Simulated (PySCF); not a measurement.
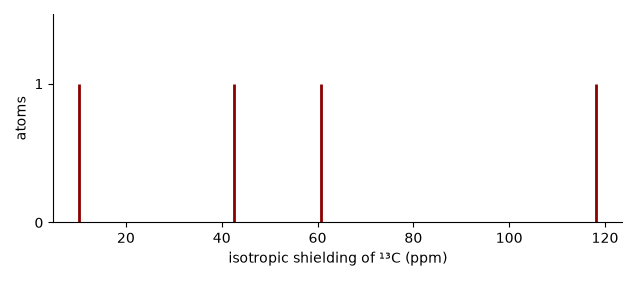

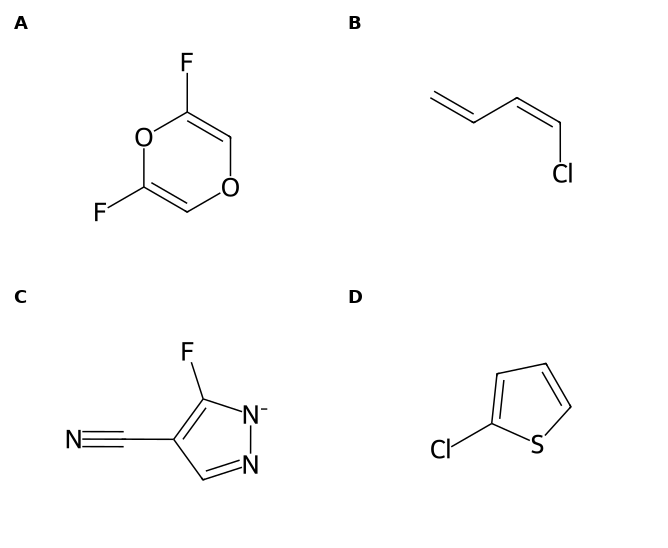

The sticks are computed shieldings of one of the molecules, for one fixed geometry (GFN2-xTB) with near-equal lines merged to their mean. Low shielding means a high chemical shift. Method: GIAO PBE0/pcSseg-1 NMR shielding, non-relativistic, gas phase (PySCF 2.14.0).

Which molecule gives this pattern?

C, `N#Cc1cn[n-]c1F`. Its 4 C atoms give lines at 10.2, 42.6, 60.7, 118.2 ppm.

Timing: 4 timed runs behind this (PBE0/pcSseg-1 NMR shielding; inputs of 9 to 10 atoms) took 8.3 to 13 s of wall time each, on one thread (processor not recorded).
